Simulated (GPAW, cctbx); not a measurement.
# Convergence of structure factors with the cutoff: ZrN

ZrN, cubic, space group Fm3̄m (No. 225); a = 4.585 Å. Three structure factors of the conventional cell, by PBE in GPAW, with cutoffs from 300 eV to 750 eV on a 7 × 7 × 7 mesh. The geometry is the one relaxed with PBE.

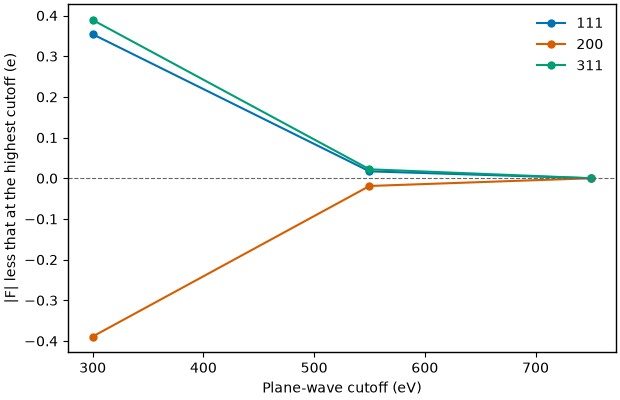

At 300 eV the worst of the three is off by 0.389 e from the last run. From 550 eV on, all three stay within 0.05 e of it. Bonding changes these structure factors by 1.39, 0.80 and 0.26 e.

Unless a measurement is named, the values are calculated.

What the underlying runs cost (ZrN), on shared hosts:

| program | run | level | atoms | k-mesh | cutoff | hardware | runs | wall time |
| --- | --- | --- | --- | --- | --- | --- | --- | --- |
| GPAW | SCF and density | PBE | 2 | 7×7×7 | 550 eV | 4 MPI ranks of Arm Neoverse N1 | 1 | 10 s |
| cctbx | structure factors | – | – | – | – | 1 thread of Arm Neoverse N1 | 3 | 0.46 to 0.55 s each |
| GPAW | SCF and density | PBE | 2 | 7×7×7 | 300 eV | 4 MPI ranks of Arm Neoverse N1 | 1 | 7.3 s |
| GPAW | SCF and density | PBE | 2 | 7×7×7 | 750 eV | 4 MPI ranks of Arm Neoverse N1 | 1 | 11 s |

Each time is that of one step. Some steps read the files of earlier runs, which need not all be listed here.
